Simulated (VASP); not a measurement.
## Geometry relaxation, with input and output: AlSb₃B₂ (part 1 of 4)

The run: geometry relaxation of AlSb₃B₂ (6 atoms in the cell). Method and program: Kohn-Sham DFT of a periodic cell, PBE, VASP PAW PBE potentials, recommended, no spin polarisation (VASP 6.6.1).

The structure was built on a prototype by a generator; it need not be a known phase. The run did not end well.

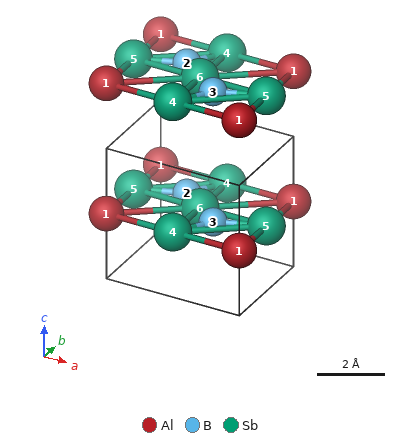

The starting structure (ball-and-stick view of the cell of the calculation, repeated 1 × 1 × 2, seen slightly off an axis; atoms are numbered from 1 in the order of the input).

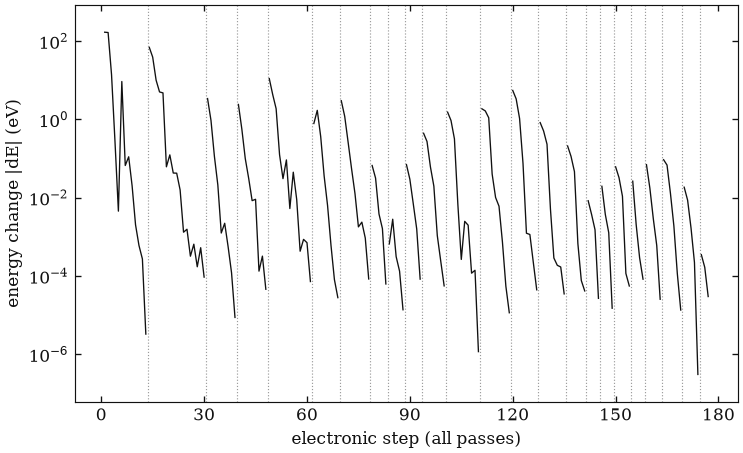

Convergence of the self-consistent field: energy change |dE| against the electronic step. Each stretch between dotted lines is the SCF of one geometry step of a relaxation. The 24 ionic steps take 3 to 17 electronic steps each. The density is held fixed in the first few steps, and dE rises again when its update begins.

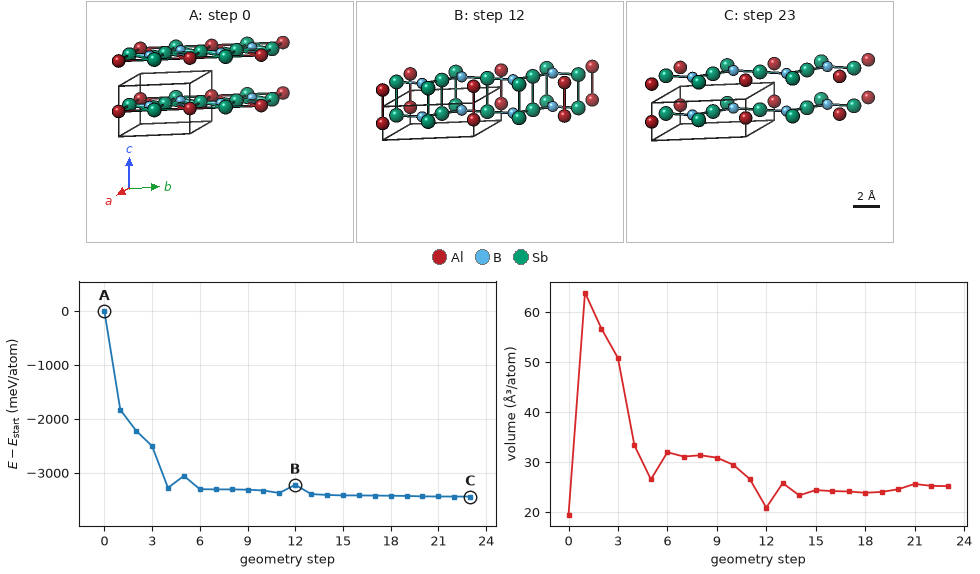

Frames of the relaxation (ball-and-stick view of the cell of the calculation, repeated 1 × 2 × 2, seen slightly off an axis) above the curves, on which the letters mark them (steps are counted from 0).

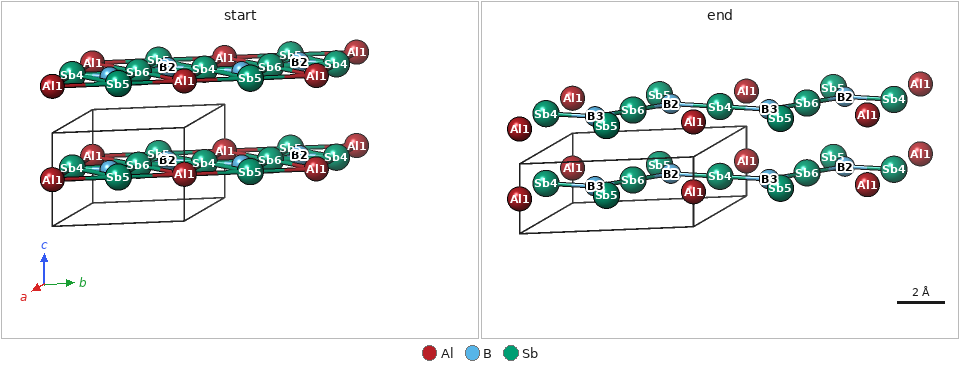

Before (left) and after (right) the relaxation, at one scale (ball-and-stick view of the cell of the calculation, repeated 1 × 2 × 2, seen slightly off an axis). The relaxation stopped without meeting its thresholds, so the last structure isn't shown to be converged. Over 23 geometry steps the energy falls by 3436 meV per atom. All forces vanish by symmetry, so only the cell relaxes. No atom moves by more than 0.005 Å relative to the cell. The drawn cell changes as follows: a = b 5.768 → 7.600 Å (+31.8 %), c 4.047 → 3.026 Å (−25.2 %); the volume changes by +29.8 %. Distances before and after: Al1–Sb4 2.884 → 3.800 Å, Sb4–Sb5 2.884 → 3.800 Å, B2–Sb4 1.665 → 2.194 Å. Bonds break: Al1–Sb4 (2.88 → 3.80 Å), Al1–Sb5 (2.88 → 3.80 Å), Al1–Sb6 (2.88 → 3.80 Å), Sb4–Sb5 (2.88 → 3.80 Å). The space group stays P6/mmm (No. 191). (Atoms are counted from 1 in the order of the input.)

These pictures come from the run below.

### INCAR
```
  ALGO = Fast
  EDIFF = 1E-4
  EDIFFG = -0.08
  ENCUT = 520
  GGA = PE
  IBRION = 2
  ISIF = 3
  ISMEAR = 0
  KPAR = 2
  LASPH = T
  LCHARG = F
  LREAL = F
  LWAVE = F
  NELM = 60
  NSW = 24
  PREC = Normal
  SIGMA = 0.15
```

### KPOINTS
```
k-points
0
Gamma
  4 4 4
```

### POSCAR
```
AlB2Sb3
1.0
    5.7683857500      0.0000000000      0.0000000000
   -2.8841928800      4.9955686000      0.0000000000
    0.0000000000      0.0000000000      4.0474752400
Al B Sb
1 2 3
Direct
    0.0000000000      0.0000000000      0.5000000000
    0.3333333300      0.6666666700      0.5000000000
    0.6666666700      0.3333333300      0.5000000000
    0.5000000000      0.0000000000      0.5000000000
    0.0000000000      0.5000000000      0.5000000000
    0.5000000000      0.5000000000      0.5000000000
```

Run as:
```bash
cat potpaw_PBE.64/Al/POTCAR potpaw_PBE.64/B/POTCAR potpaw_PBE.64/Sb/POTCAR > POTCAR
mpirun -np 2 vasp_std > vasp.out
```

### OSZICAR
```
N       E                     dE             d eps       ncg     rms          rms(c)
DAV:   1     0.169971568781E+03    0.16997E+03   -0.91438E+03   384   0.122E+03
DAV:   2     0.309714385545E+01   -0.16687E+03   -0.16460E+03   520   0.231E+02
DAV:   3    -0.108806283760E+02   -0.13978E+02   -0.13895E+02   472   0.757E+01
DAV:   4    -0.111598650114E+02   -0.27924E+00   -0.27851E+00   504   0.117E+01
DAV:   5    -0.111644134459E+02   -0.45484E-02   -0.45482E-02   504   0.160E+00    0.188E+01
RMM:   6    -0.182992685234E+01    0.93345E+01   -0.23252E+01   391   0.261E+01    0.956E+00
RMM:   7    -0.176325181924E+01    0.66675E-01   -0.94693E+00   392   0.153E+01    0.347E+00
RMM:   8    -0.165189207000E+01    0.11136E+00   -0.10917E+00   386   0.693E+00    0.116E+00
RMM:   9    -0.163172709301E+01    0.20165E-01   -0.10578E-01   395   0.227E+00    0.324E-01
RMM:  10    -0.162969171712E+01    0.20354E-02   -0.69065E-02   389   0.150E+00    0.182E-01
RMM:  11    -0.162908826853E+01    0.60345E-03   -0.94866E-03   390   0.771E-01    0.360E-02
RMM:  12    -0.162936106446E+01   -0.27280E-03   -0.24967E-03   394   0.325E-01    0.524E-02
RMM:  13    -0.162935778422E+01    0.32802E-05   -0.28306E-04   252   0.120E-01
   1 F= -.16293578E+01 E0= -.16140198E+01  d E =-.162936E+01
       N       E                     dE             d eps       ncg     rms          rms(c)
DAV:   1    -0.716363948231E+02   -0.70007E+02   -0.16748E+03   496   0.154E+02    0.249E+01
RMM:   2    -0.323568664503E+02    0.39280E+02   -0.15513E+02   388   0.597E+01    0.168E+01
RMM:   3    -0.222657015039E+02    0.10091E+02   -0.81324E+01   477   0.356E+01    0.147E+01
RMM:   4    -0.172086165900E+02    0.50571E+01   -0.85356E+00   413   0.146E+01    0.102E+01
RMM:   5    -0.124292791638E+02    0.47793E+01   -0.13483E+01   437   0.142E+01    0.325E+00
RMM:   6    -0.123675292931E+02    0.61750E-01   -0.45255E+00   450   0.661E+00    0.188E+00
RMM:   7    -0.124921384206E+02   -0.12461E+00   -0.12768E+00   442   0.386E+00    0.120E+00
RMM:   8    -0.125349811242E+02   -0.42843E-01   -0.58825E-01   408   0.274E+00    0.599E-01
RMM:   9    -0.125774309201E+02   -0.42450E-01   -0.33264E-01   515   0.141E+00    0.370E-01
RMM:  10    -0.125932298334E+02   -0.15799E-01   -0.91346E-02   478   0.752E-01    0.285E-01
RMM:  11    -0.125919130501E+02    0.13168E-02   -0.28036E-02   463   0.505E-01    0.860E-02
RMM:  12    -0.125934815916E+02   -0.15685E-02   -0.18520E-02   456   0.257E-01    0.760E-02
RMM:  13    -0.125931606809E+02    0.32091E-03    0.35585E-04   379   0.129E-01    0.632E-02
RMM:  14    -0.125938111803E+02   -0.65050E-03   -0.82739E-03   339   0.980E-02    0.406E-02
RMM:  15    -0.125936389527E+02    0.17223E-03    0.15561E-03   271   0.751E-02    0.136E-02
RMM:  16    -0.125941678254E+02   -0.52887E-03   -0.52969E-03   236   0.584E-02    0.105E-02
RMM:  17    -0.125940740495E+02    0.93776E-04    0.91396E-04   167   0.472E-02
   2 F= -.12594074E+02 E0= -.12531425E+02  d E =-.109647E+02
       N       E                     dE             d eps       ncg     rms          rms(c)
DAV:   1    -0.160179780064E+02   -0.34238E+01   -0.31543E+01   528   0.235E+01    0.375E+00
RMM:   2    -0.150683864070E+02    0.94959E+00   -0.27845E+00   398   0.611E+00    0.183E+00
RMM:   3    -0.149541876245E+02    0.11420E+00   -0.11512E+00   410   0.352E+00    0.761E-01
RMM:   4    -0.149330402499E+02    0.21147E-01   -0.13812E-01   412   0.160E+00    0.403E-01
RMM:   5    -0.149317849584E+02    0.12553E-02   -0.50123E-02   430   0.903E-01    0.271E-01
RMM:   6    -0.149340137084E+02   -0.22287E-02   -0.19762E-02   441   0.487E-01    0.148E-01
RMM:   7    -0.149334547596E+02    0.55895E-03   -0.34111E-03   426   0.255E-01    0.741E-02
RMM:   8    -0.149335754429E+02   -0.12068E-03   -0.28472E-03   413   0.180E-01    0.265E-02
RMM:   9    -0.149335841900E+02   -0.87471E-05   -0.33950E-04   266   0.100E-01
   3 F= -.14933584E+02 E0= -.14883587E+02  d E =-.133042E+02
       N       E                     dE             d eps       ncg     rms          rms(c)
DAV:   1    -0.173551735426E+02   -0.24216E+01   -0.21674E+01   400   0.217E+01    0.312E+00
RMM:   2    -0.167867034408E+02    0.56847E+00   -0.10686E+00   386   0.524E+00    0.169E+00
RMM:   3    -0.166863225697E+02    0.10038E+00   -0.66069E-01   393   0.320E+00    0.104E+00
RMM:   4    -0.166551693466E+02    0.31153E-01   -0.97510E-02   407   0.140E+00    0.669E-01
RMM:   5    -0.166467375837E+02    0.84318E-02   -0.54688E-02   401   0.923E-01    0.403E-01
RMM:   6    -0.166376053267E+02    0.91323E-02   -0.28208E-02   390   0.706E-01    0.290E-01
RMM:   7    -0.166374720773E+02    0.13325E-03   -0.50205E-03   397   0.362E-01    0.928E-02
RMM:   8    -0.166371497676E+02    0.32231E-03   -0.13832E-03   401   0.177E-01    0.614E-02
RMM:   9    -0.166371955870E+02   -0.45819E-04   -0.36450E-04   272   0.102E-01
   4 F= -.16637196E+02 E0= -.16584180E+02  d E =-.150078E+02
       N       E                     dE             d eps       ncg     rms          rms(c)
DAV:   1    -0.277439643798E+02   -0.11107E+02   -0.31735E+02   384   0.101E+02    0.144E+01
RMM:   2    -0.233989315733E+02    0.43450E+01   -0.11681E+01   388   0.210E+01    0.706E+00
RMM:   3    -0.215133590192E+02    0.18856E+01   -0.67520E+00   387   0.123E+01    0.234E+00
RMM:   4    -0.213873373235E+02    0.12602E+00   -0.69985E-01   394   0.515E+00    0.260E+00
RMM:   5    -0.214181313173E+02   -0.30794E-01   -0.66633E-01   396   0.365E+00    0.171E+00
RMM:   6    -0.213255759651E+02    0.92555E-01   -0.55266E-01   401   0.304E+00    0.199E+00
RMM:   7    -0.213308779833E+02   -0.53020E-02   -0.99816E-02   411   0.145E+00    0.168E+00
RMM:   8    -0.212858867051E+02    0.44991E-01   -0.29000E-02   391   0.825E-01    0.509E-01
RMM:   9    -0.212768574023E+02    0.90293E-02   -0.24891E-02   401   0.622E-01    0.277E-01
RMM:  10    -0.212772879553E+02   -0.43055E-03   -0.30339E-03   404   0.301E-01    0.271E-01
RMM:  11    -0.212764244493E+02    0.86351E-03   -0.18277E-03   383   0.174E-01    0.166E-01
RMM:  12    -0.212757128824E+02    0.71157E-03   -0.27754E-03   416   0.194E-01    0.899E-02
RMM:  13    -0.212757851179E+02   -0.72235E-04   -0.50110E-04   303   0.100E-01
   5 F= -.21275785E+02 E0= -.21242871E+02  d E =-.196464E+02
       N       E                     dE             d eps       ncg     rms          rms(c)
DAV:   1    -0.220644958653E+02   -0.78878E+00   -0.83002E+01   480   0.525E+01    0.805E+00
RMM:   2    -0.203515729543E+02    0.17129E+01   -0.34374E+00   386   0.103E+01    0.409E+00
RMM:   3    -0.199864760302E+02    0.36510E+00   -0.13121E+00   389   0.559E+00    0.116E+00
RMM:   4    -0.199503842334E+02    0.36092E-01   -0.19026E-01   393   0.249E+00    0.820E-01
RMM:   5    -0.199440463825E+02    0.63379E-02   -0.42209E-02   396   0.124E+00    0.461E-01
RMM:   6    -0.199446549775E+02   -0.60860E-03   -0.93550E-03   422   0.604E-01    0.164E-01
RMM:   7    -0.199447359703E+02   -0.80993E-04   -0.18253E-03   389   0.278E-01    0.228E-02
RMM:   8    -0.199447639662E+02   -0.27996E-04   -0.38992E-04   284   0.130E-01
   6 F= -.19944764E+02 E0= -.19930319E+02  d E =-.183154E+02
       N       E                     dE             d eps       ncg     rms          rms(c)
DAV:   1    -0.229605304175E+02   -0.30158E+01   -0.49151E+01   488   0.364E+01    0.520E+00
RMM:   2    -0.217582584192E+02    0.12023E+01   -0.25490E+00   387   0.829E+00    0.323E+00
RMM:   3    -0.214977562894E+02    0.26050E+00   -0.20521E+00   388   0.594E+00    0.130E+00
RMM:   4    -0.214426003434E+02    0.55156E-01   -0.21434E-01   384   0.272E+00    0.719E-01
RMM:   5    -0.214298819966E+02    0.12718E-01   -0.77745E-02   395   0.149E+00    0.365E-01
RMM:   6    -0.214280795172E+02    0.18025E-02   -0.66447E-02   406   0.105E+00    0.382E-01
RMM:   7    -0.214257015271E+02    0.23780E-02   -0.85686E-03   405   0.526E-01    0.210E-01
RMM:   8    -0.214247703734E+02    0.93115E-03   -0.35801E-03   396   0.300E-01    0.389E-02
RMM:   9    -0.214248543819E+02   -0.84008E-04   -0.82686E-04   330   0.149E-01
   7 F= -.21424854E+02 E0= -.21396042E+02  d E =-.197955E+02
       N       E                     dE             d eps       ncg     rms          rms(c)
DAV:   1    -0.214914813130E+02   -0.66711E-01   -0.11537E+00   480   0.575E+00    0.902E-01
RMM:   2    -0.214596709704E+02    0.31810E-01   -0.60138E-02   385   0.127E+00    0.469E-01
RMM:   3    -0.214558299363E+02    0.38410E-02   -0.13759E-02   389   0.578E-01    0.222E-01
RMM:   4    -0.214542049734E+02    0.16250E-02   -0.33093E-03   390   0.291E-01    0.674E-02
RMM:   5    -0.214541423632E+02    0.62610E-04   -0.92955E-04   368   0.154E-01
   8 F= -.21454142E+02 E0= -.21426694E+02  d E =-.198248E+02
       N       E                     dE             d eps       ncg     rms          rms(c)
DAV:   1    -0.214548644720E+02   -0.65950E-03   -0.10542E-01   440   0.172E+00    0.247E-01
RMM:   2    -0.214520365673E+02    0.28279E-02   -0.54785E-03   385   0.386E-01    0.123E-01
RMM:   3    -0.214517232621E+02    0.31331E-03   -0.15178E-03   388   0.185E-01    0.588E-02
RMM:   4    -0.214515904916E+02    0.13277E-03   -0.24814E-04   232   0.847E-02    0.204E-02
RMM:   5    -0.214515767663E+02    0.13725E-04   -0.62825E-05   205   0.425E-02
   9 F= -.21451577E+02 E0= -.21424059E+02  d E =-.198222E+02
       N       E                     dE             d eps       ncg     rms          rms(c)
DAV:   1    -0.215222204255E+02   -0.70630E-01   -0.11021E+00   384   0.537E+00    0.663E-01
RMM:   2    -0.214924787299E+02    0.29742E-01   -0.41630E-02   384   0.107E+00    0.312E-01
RMM:   3    -0.214855137936E+02    0.69649E-02   -0.12169E-02   391   0.567E-01    0.133E-01
RMM:   4    -0.214839205600E+02    0.15932E-02   -0.51735E-03   385   0.364E-01    0.514E-02
RMM:   5    -0.214840037870E+02   -0.83227E-04   -0.97040E-04   357   0.170E-01
  10 F= -.21484004E+02 E0= -.21457737E+02  d E =-.324270E-01
       N       E                     dE             d eps       ncg     rms          rms(c)
DAV:   1    -0.219289655587E+02   -0.44504E+00   -0.10264E+01   384   0.169E+01    0.209E+00
RMM:   2    -0.216547936809E+02    0.27417E+00   -0.42650E-01   385   0.337E+00    0.995E-01
RMM:   3    -0.215934517602E+02    0.61342E-01   -0.87772E-02   392   0.163E+00    0.485E-01
RMM:   4    -0.215736673752E+02    0.19784E-01   -0.67096E-02   384   0.126E+00    0.166E-01
RMM:   5    -0.215747483284E+02   -0.10810E-02   -0.12154E-02   405   0.602E-01    0.147E-01
RMM:   6    -0.215749908661E+02   -0.24254E-03   -0.17102E-03   393   0.240E-01    0.674E-02
RMM:   7    -0.215750467733E+02   -0.55907E-04   -0.32606E-04   270   0.118E-01
  11 F= -.21575047E+02 E0= -.21542834E+02  d E =-.123470E+00
       N       E                     dE             d eps       ncg     rms          rms(c)
DAV:   1    -0.231192027364E+02   -0.15442E+01   -0.48371E+01   384   0.373E+01    0.420E+00
RMM:   2    -0.221773747912E+02    0.94183E+00   -0.14965E+00   387   0.688E+00    0.221E+00
RMM:   3    -0.218576741111E+02    0.31970E+00   -0.10046E+00   393   0.481E+00    0.583E-01
RMM:   4    -0.218509338759E+02    0.67402E-02   -0.11286E-01   392   0.203E+00    0.410E-01
RMM:   5    -0.218506685145E+02    0.26536E-03   -0.47373E-02   413   0.979E-01    0.383E-01
RMM:   6    -0.218531625976E+02   -0.24941E-02   -0.14209E-02   388   0.662E-01    0.214E-01
RMM:   7    -0.218511712410E+02    0.19914E-02   -0.85880E-03   391   0.449E-01    0.839E-02
RMM:   8    -0.218512893645E+02   -0.11812E-03   -0.22761E-03   417   0.242E-01    0.715E-02
RMM:   9    -0.218511491098E+02    0.14025E-03   -0.51326E-04   305   0.122E-01    0.156E-02
RMM:  10    -0.218511479416E+02    0.11682E-05   -0.77433E-05   217   0.557E-02
  12 F= -.21851148E+02 E0= -.21826586E+02  d E =-.399571E+00
       N       E                     dE             d eps       ncg     rms          rms(c)
DAV:   1    -0.237293293015E+02   -0.18782E+01   -0.22907E+02   400   0.933E+01    0.118E+01
RMM:   2    -0.220759599407E+02    0.16534E+01   -0.69135E+00   385   0.162E+01    0.533E+00
RMM:   3    -0.209698978271E+02    0.11061E+01   -0.22687E+00   386   0.888E+00    0.172E+00
RMM:   4    -0.209296667241E+02    0.40231E-01   -0.50461E-01   393   0.404E+00    0.172E+00
RMM:   5    -0.209398306536E+02   -0.10164E-01   -0.67733E-02   389   0.176E+00    0.554E-01
RMM:   6    -0.209337585157E+02    0.60721E-02   -0.28500E-02   391   0.997E-01    0.204E-01
RMM:   7    -0.209344971769E+02   -0.73866E-03   -0.12082E-02   411   0.566E-01    0.223E-01
RMM:   8    -0.209345520404E+02   -0.54863E-04   -0.12699E-03   354   0.220E-01    0.193E-01
RMM:   9    -0.209345635460E+02   -0.11506E-04   -0.31647E-04   250   0.919E-02
  13 F= -.20934564E+02 E0= -.20918480E+02  d E =0.517013E+00
       N       E                     dE             d eps       ncg     rms          rms(c)
DAV:   1    -0.264628627920E+02   -0.55283E+01   -0.17051E+02   384   0.664E+01    0.805E+00
RMM:   2    -0.231010194519E+02    0.33618E+01   -0.71331E+00   389   0.160E+01    0.436E+00
RMM:   3    -0.220444290306E+02    0.10566E+01   -0.23542E+00   392   0.788E+00    0.146E+00
RMM:   4    -0.219695454757E+02    0.74884E-01   -0.52204E-01   394   0.398E+00    0.558E-01
RMM:   5    -0.219707862158E+02   -0.12407E-02   -0.80257E-02   397   0.171E+00    0.246E-01
RMM:   6    -0.219719375356E+02   -0.11513E-02   -0.16333E-02   413   0.741E-01    0.117E-01
RMM:   7    -0.219721612554E+02   -0.22372E-03   -0.29496E-03   403   0.327E-01    0.502E-02
RMM:   8    -0.219722055964E+02   -0.44341E-04   -0.63970E-04   304   0.156E-01
  14 F= -.21972206E+02 E0= -.21950694E+02  d E =-.520629E+00
       N       E                     dE             d eps       ncg     rms          rms(c)
```

Time and hardware: the PBE cell relaxation behind this (6 atoms in its input) lasted 72 s of wall time on 2 MPI ranks of Intel Xeon 6975P-C (Granite Rapids). The host was shared with other jobs.
